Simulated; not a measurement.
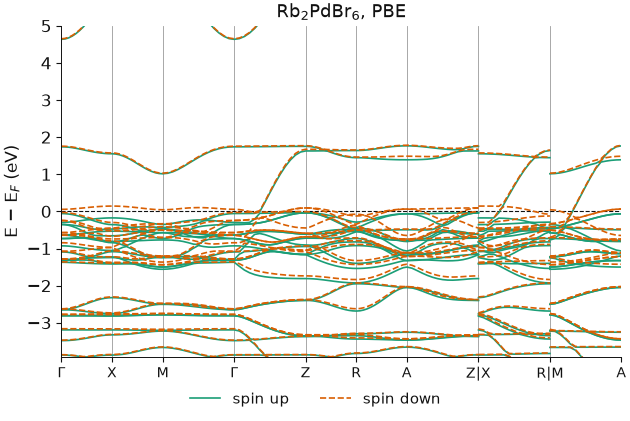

Band structure. Energies are counted from the Fermi level.

Q: What lattice type does the k path imply?

A: A primitive tetragonal lattice: the path Γ–X–M–Γ–Z–R–A–Z|X–R|M–A runs through the special points of its Brillouin zone.

System: Rb$_{2}$PdBr$_{6}$, space group P4/mmm (No. 123), 9 atoms in the cell.

```xyz
9
Lattice="7.5129 0.0000 0.0000 0.0000 7.5129 0.0000 0.0000 0.0000 5.3186" Properties=species:S:1:pos:R:3 pbc="T T T"
Rb    3.7564    0.0000    2.6593
Rb    0.0000    3.7564    2.6593
Pd    0.0000    0.0000    0.0000
Br    0.0000    0.0000    2.6593
Br    1.7627    1.7627    0.0000
Br    5.7502    5.7502    0.0000
Br    1.7627    5.7502    0.0000
Br    5.7502    1.7627    0.0000
Br    3.7564    3.7564    2.6593
```

DFT PBE, scalar-relativistic, plane waves, PAW, spin-polarised, 6×6×8 k mesh, 420 eV cutoff, Gaussian smearing of 0.1 eV.

Q: Is there a gap at the Fermi level?

A: A metal: bands cross the Fermi level along this path.

The structure is an invented one, so it need not be a known or stable phase.

Time and hardware: the run behind this (9 atoms in its input, 3 SCF iterations) took 1.7 min of wall time on 4 threads of Arm Neoverse V2, with a peak memory of 2.2 GiB. The host was shared with other jobs. The program was a development build.
